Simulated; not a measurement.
# Single-point calculation of W4S8F (part 1 of 2)

W4S8F (slab, 13 atoms in the cell), computed with DFT, PBE, dispersion d3bj, plane waves, PAW, PAW set soft_1, spin-polarised.

Figures and captions count atoms from 1; the log counts them from 0 in places.

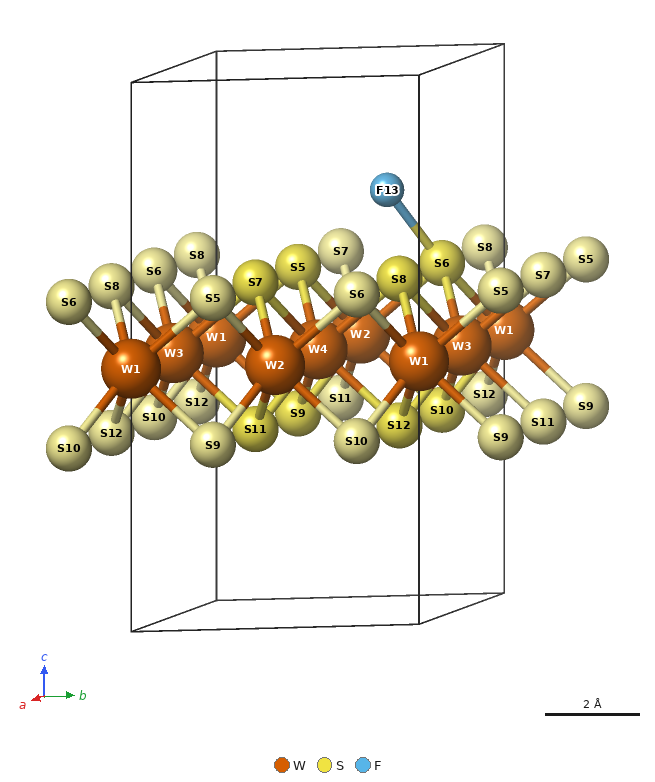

Figure 1. The structure as given in the input (ball-and-stick view of the cell of the calculation, with the vacuum cut short, seen slightly off an axis; neighbours outside the cell are drawn fainter; atoms are numbered from 1 in the order of the input). An atom can appear more than once, as a periodic image.

## Input file
```yaml
crystal:
  lattice:
    - [6.3191972961, 0.0, 0.0]
    - [-3.159598648, 5.4725853899, 0.0]
    - [0.0, 0.0, 18.6518826273]
  atoms:
    - { symbol: W, position: [0.0, 0.0, 0.2989479092] }
    - { symbol: W, position: [0.0, 0.5, 0.2989479092] }
    - { symbol: W, position: [0.5, 0.0, 0.2989479092] }
    - { symbol: W, position: [0.5, 0.5, 0.2989479092] }
    - { symbol: S, position: [0.1666666667, 0.3333333333, 0.3834402548] }
    - { symbol: S, position: [0.1666666667, 0.8333333333, 0.3834402548] }
    - { symbol: S, position: [0.6666666667, 0.3333333333, 0.3834402548] }
    - { symbol: S, position: [0.6666666667, 0.8333333333, 0.3834402548] }
    - { symbol: S, position: [0.1666666667, 0.3333333333, 0.2144555635] }
    - { symbol: S, position: [0.1666666667, 0.8333333333, 0.2144555635] }
    - { symbol: S, position: [0.6666666667, 0.3333333333, 0.2144555635] }
    - { symbol: S, position: [0.6666666667, 0.8333333333, 0.2144555635] }
    - { symbol: F, position: [0.25, 0.6666666667, 0.4722655174], spin: -1.0 }
kpoints:
  mp_grid: { grid: [6, 6, 1] }
hamiltonian:
  xc: pbe
  pseudopotentials: { kind: paw, paw: { folder: soft_1 } }
  dispersion: d3bj
scf:
  occupations: { method: gaussian, width: 0.05 }
  n_extra_bands: 2
output:
  forces: true
  eigenvalues: true
magnetization:
  spin_polarized: true
efield:
  axis: 3
  dipole_correction: true
  ramp_width: 0.04
```

Hardware: 4 threads of Arm Neoverse V1, 24 GiB of memory available, shared host.

Run as:
```bash
dft run input.yaml --threads 4 --pin off --max-ram 12288MiB --backend cpu --events-out ev --progress --plain --runs-dir out
```

## Log
```
Warning: the band count 58 (scf.n_extra_bands) hosts the net moment |M| = 1.0000 μB (N_el = 111) but caps the reachable moment at 2·n_bands − N_el = 5.0000 μB, below the 69 bands that the automatic rule leaves for it — a moment growing past the seed, or the majority channel's smearing tail, pins there with fewer empty majority states than that count leaves; raise or omit scf.n_extra_bands unless the cap is intended
scf.n_extra_bands = 2 over 56 filled bands (N_el = 111.0): the run solves 58 bands
Engine: dft, aarch64-unknown-linux-gnu
Pseudopotentials: kind: paw
Pseudopotential: W, paw, valence charge 14, recommended cutoff 420 eV (normal), [file]
Pseudopotential: S, paw, valence charge 6, recommended cutoff 420 eV (normal), [file]
Pseudopotential: F, paw, valence charge 7, recommended cutoff 420 eV (normal), [file]
Functional definition: PBE
  parameter kappa = 0.804
  parameter beta = 0.06672455060314922
  exchange = pbe_x(kappa = kappa, mu = beta*pi^2/3)
  correlation = pbe_c(beta = beta)
Crystal: 13 atoms, lattice volume = 645.026 Å³
Basis set: ecut = 420 eV, 12639 PW (Γ), exchange–correlation on 90×90×250 points (8 copies of the dense FFT grid, shifted against one another)
Bands: 58, of which v1, the nominal top of the filled ones, is band 56 counted from 1 (55 counted from 0)
Symmetry: 1 space group operations
k-points: 20 of 36 (time reversal used)
Non-local potential: W, projectors of the file, l = 0: 3, l = 1: 2, l = 2: 2, l = 3: 1
Non-local potential: S, projectors of the file, l = 0: 2, l = 1: 2, l = 2: 1
Non-local potential: F, projectors of the file, l = 0: 2, l = 1: 2, l = 2: 1
PAW form: soft (Blöchl's): semilocal exchange-correlation on the pseudo side does not see the compensation charge
PAW one-centre angular grid: W, 590 points (default); XC on 64 Gauss nodes
PAW one-centre angular grid: S, 110 points (default); XC on 64 Gauss nodes
PAW one-centre angular grid: F, 110 points (default); XC on 64 Gauss nodes
Initial density: superposition of atomic densities (neutral atoms: chi_scale 0, normalization atom)
Starting moments: Σ|m| = 1 μB on 1 of 13 sites
Initial wavefunctions: pseudopotential atomic-orbital guess
Functional: x = pbe(κ = 0.804, μ = 0.2195149727645171), c = pbe(β = 0.06672455060314922)
SCF iter   1: F=—  HF=-49580.232353 eV  |F-HF|=—  |Δ(HF+E_count)|=         —  Δρ=2.53e-2 (↑2.53e-2 ↓1.40e-2)  dr2=8.83e0  dr2_m=7.08e-1  M=-0.414 μB ∫|m|=0.477 μB  β_m=0.51  ethr=3.10e-3  p=0.000 e·Å  D=8.10e-7 V/Å  ΔV_dip=-0.00 eV  dr2_dipole=3.75e-1  V_vac-E_F(+/−)=6.80/6.80 eV  ⟨swp⟩=7.6  Hψ=12876  notcnv=0
Mixer restart at iter 1: flushing history
efield: sawtooth ramp at fractional position 0.8234 (placed from the atoms, in the widest stretch of the axis that holds none; the zero of the levels goes with the place), width 0.0400; the density the first Hamiltonian is built on has a dipole p = 0.000 e·Å; the dipole correction subtracts the counter field D = 8.10e-7 V/Å, which shifts the + side's vacuum level by -0.00 eV against the − side's; the planar-averaged density in the ramp window peaks in size at 4.1e-7 e/Å³
preconditioner: auto → LDOS  [metal: Δε(μ)=0.014 eV  Ē_g=7.413 eV  σ=0.050 eV  W_gap=0.16  n_scr=84 (ndim 8)  ℏωp=12.8 eV  f_vac=0.620  D(μ)=5.08/eV (n_scr^D=12)]
spin=Collinear: LDOS preconditioning applied to the charge; magnetization (m = ρ↑ − ρ↓) channel mixes plain (no charge-response kernel on spin).
SCF iter   2: F=—  HF=-49579.541249 eV  |F-HF|=—  |Δ(HF+E_count)|=   6.91e-1  Δρ=1.28e-2 (↑1.28e-2 ↓8.26e-3)  dr2=2.58e0  dr2_m=1.56e-1  M=-0.536 μB ∫|m|=0.591 μB  β_m=0.45  ethr=3.10e-3  p=-0.111 e·Å  D=-3.12e-2 V/Å  ΔV_dip=0.58 eV  dr2_dipole=1.27e-1  V_vac-E_F(+/−)=6.72/6.13 eV  ⟨swp⟩=2.0  Hψ=4680  notcnv=0
density mixer auto → msr1: a metal under ldos (density of states about μ 0.61 of a free-electron gas's, 84 screened modes)
SCF iter   3: F=—  HF=-49579.595001 eV  |F-HF|=—  |Δ(HF+E_count)|=   5.38e-2  Δρ=3.19e-3 (↑3.19e-3 ↓3.11e-3)  dr2=1.91e-1  dr2_m=4.74e-3  M=-0.679 μB ∫|m|=0.724 μB  β_m=0.62  ethr=2.32e-3  p=-0.236 e·Å  D=-6.61e-2 V/Å  ΔV_dip=1.23 eV  dr2_dipole=1.68e-2  V_vac-E_F(+/−)=6.92/5.69 eV  ⟨swp⟩=2.5  Hψ=4356  notcnv=0
SCF iter   4: F=—  HF=-49579.585187 eV  |F-HF|=—  |Δ(HF+E_count)|=         —  Δρ=1.04e-3 (↑1.00e-3 ↓1.04e-3)  dr2=2.98e-2  dr2_m=2.51e-3  M=-0.778 μB ∫|m|=0.820 μB  β_m=0.62  ethr=1.72e-4  p=-0.314 e·Å  D=-8.80e-2 V/Å  ΔV_dip=1.64 eV  dr2_dipole=1.68e-4  V_vac-E_F(+/−)=7.23/5.59 eV  ⟨swp⟩=2.9  Hψ=4623  notcnv=0  defer=1
SCF iter   5: F=—  HF=-49579.590555 eV  |F-HF|=—  |Δ(HF+E_count)|=   5.37e-3  Δρ=7.56e-4 (↑7.56e-4 ↓6.25e-4)  dr2=3.43e-3  dr2_m=2.14e-3  M=-0.821 μB ∫|m|=0.867 μB  β_m=0.81  ethr=2.68e-5  p=-0.321 e·Å  D=-9.00e-2 V/Å  ΔV_dip=1.68 eV  dr2_dipole=2.03e-4  V_vac-E_F(+/−)=7.32/5.64 eV  ⟨swp⟩=2.0  Hψ=3381  notcnv=0
SCF iter   6: F=—  HF=-49579.593330 eV  |F-HF|=—  |Δ(HF+E_count)|=   2.78e-3  Δρ=4.72e-4 (↑4.72e-4 ↓3.32e-4)  dr2=2.40e-3  dr2_m=8.09e-4  M=-0.865 μB ∫|m|=0.916 μB  β_m=0.90  ethr=3.09e-6  p=-0.329 e·Å  D=-9.23e-2 V/Å  ΔV_dip=1.72 eV  dr2_dipole=4.72e-4  V_vac-E_F(+/−)=7.35/5.63 eV  ⟨swp⟩=2.6  Hψ=4424  notcnv=0
SCF iter   7: F=—  HF=-49579.593490 eV  |F-HF|=—  |Δ(HF+E_count)|=   1.60e-4  Δρ=1.67e-4 (↑1.67e-4 ↓1.22e-4)  dr2=1.02e-3  dr2_m=2.17e-5  M=-0.881 μB ∫|m|=0.938 μB  β_m=0.84  ethr=2.16e-6  p=-0.324 e·Å  D=-9.10e-2 V/Å  ΔV_dip=1.70 eV  dr2_dipole=4.71e-5  V_vac-E_F(+/−)=7.35/5.65 eV  ⟨swp⟩=3.2  Hψ=5410  notcnv=0
SCF iter   8: F=—  HF=-49579.593533 eV  |F-HF|=—  |Δ(HF+E_count)|=   4.32e-5  Δρ=5.88e-5 (↑5.88e-5 ↓5.27e-5)  dr2=2.01e-4  dr2_m=1.87e-6  M=-0.881 μB ∫|m|=0.940 μB  β_m=0.71  ethr=9.16e-7  p=-0.324 e·Å  D=-9.08e-2 V/Å  ΔV_dip=1.69 eV  dr2_dipole=1.57e-5  V_vac-E_F(+/−)=7.34/5.65 eV  ⟨swp⟩=2.3  Hψ=4003  notcnv=0
SCF iter   9: F=—  HF=-49579.593545 eV  |F-HF|=—  |Δ(HF+E_count)|=   1.16e-5  Δρ=2.13e-5 (↑2.13e-5 ↓1.60e-5)  dr2=7.53e-6  dr2_m=1.11e-6  M=-0.880 μB ∫|m|=0.940 μB  β_m=0.74  ethr=1.81e-7  p=-0.324 e·Å  D=-9.08e-2 V/Å  ΔV_dip=1.69 eV  dr2_dipole=5.87e-7  V_vac-E_F(+/−)=7.34/5.65 eV  ⟨swp⟩=2.0  Hψ=3542  notcnv=0
SCF iter  10: F=—  HF=-49579.593554 eV  |F-HF|=—  |Δ(HF+E_count)|=   9.42e-6  Δρ=8.19e-6 (↑8.19e-6 ↓7.62e-6)  dr2=2.51e-6  dr2_m=1.67e-7  M=-0.881 μB ∫|m|=0.940 μB  β_m=0.67  ethr=6.78e-9  p=-0.324 e·Å  D=-9.08e-2 V/Å  ΔV_dip=1.69 eV  dr2_dipole=3.07e-7  V_vac-E_F(+/−)=7.34/5.65 eV  ⟨swp⟩=3.5  Hψ=5449  notcnv=0
SCF iter  11: F=—  HF=-49579.593555 eV  |F-HF|=—  |Δ(HF+E_count)|=   1.39e-6  Δρ=3.62e-6 (↑3.36e-6 ↓3.62e-6)  dr2=1.55e-7  dr2_m=5.40e-8  M=-0.881 μB ∫|m|=0.941 μB  β_m=0.73  ethr=2.26e-9  p=-0.323 e·Å  D=-9.07e-2 V/Å  ΔV_dip=1.69 eV  dr2_dipole=7.11e-9  V_vac-E_F(+/−)=7.34/5.65 eV  ⟨swp⟩=2.0  Hψ=3613  notcnv=0
SCF iter  12: F=—  HF=-49579.593556 eV  |F-HF|=—  |Δ(HF+E_count)|=   2.75e-7  Δρ=1.47e-6 (↑1.47e-6 ↓1.11e-6)  dr2=4.04e-8  dr2_m=5.78e-9  M=-0.881 μB ∫|m|=0.941 μB  β_m=0.68  ethr=1.40e-10  p=-0.323 e·Å  D=-9.07e-2 V/Å  ΔV_dip=1.69 eV  dr2_dipole=9.15e-10  V_vac-E_F(+/−)=7.34/5.65 eV  ⟨swp⟩=3.2  Hψ=5494  notcnv=0
SCF iter  13: F=—  HF=-49579.593556 eV  |F-HF|=—  |Δ(HF+E_count)|=   9.50e-8  Δρ=1.05e-6 (↑1.05e-6 ↓4.68e-7)  dr2=1.03e-8  dr2_m=2.46e-9  M=-0.881 μB ∫|m|=0.941 μB  β_m=0.76  ethr=3.64e-11  p=-0.323 e·Å  D=-9.07e-2 V/Å  ΔV_dip=1.69 eV  dr2_dipole=1.49e-9  V_vac-E_F(+/−)=7.34/5.65 eV  ⟨swp⟩=9.2  Hψ=11148  notcnv=0
SCF iter  14: F=-49579.593556 eV  HF=-49579.593556 eV  |F-HF|=3.68e-9  |Δ(HF+E_count)|=   5.25e-8  Δρ=2.51e-7 (↑2.51e-7 ↓1.98e-7)  dr2=4.66e-10  dr2_m=2.08e-10  M=-0.881 μB ∫|m|=0.941 μB  ethr=9.32e-12  p=-0.323 e·Å  D=-9.07e-2 V/Å  ΔV_dip=1.69 eV  dr2_dipole=3.04e-11  V_vac-E_F(+/−)=7.34/5.65 eV  ⟨swp⟩=3.5  Hψ=6046  notcnv=0
SCF 1 converged in 14 iterations: F = -49579.593556 eV  dr2 = 4.66e-10
  greatest PAW one-centre occupation: 0.999 electrons in one spin orbital (limit 2), on the W atom at site 0 (counted from 0), in its partial waves of l = 0
```

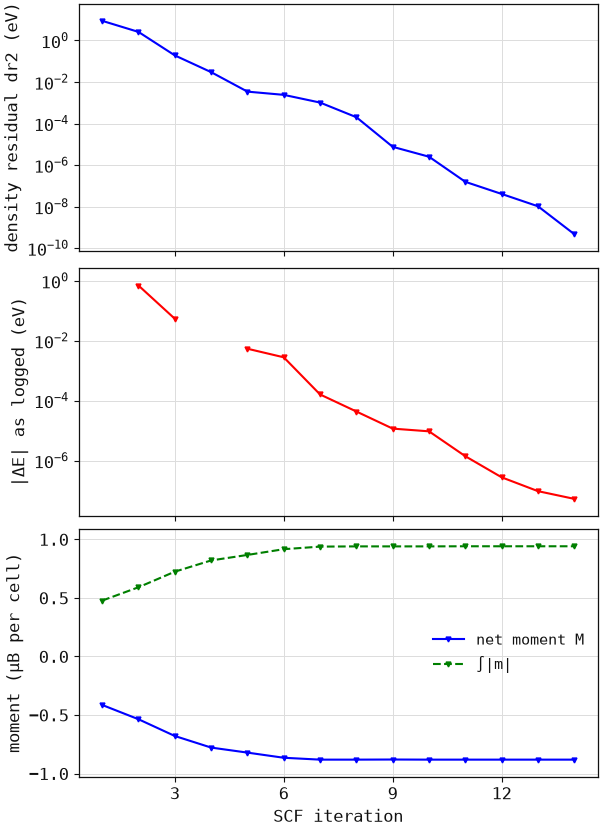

Figure 2. Convergence of the self-consistent field: density residual dr2, size of the energy change and magnetic moment against the SCF iteration. The residual falls at every step. The net moment goes from −0.4 to −0.9 μB per cell.

Cost: the run behind this (13 atoms in its input) needed 57 s of wall time on 4 threads of Arm Neoverse V1. The machine was shared with other jobs. The program was a development build.
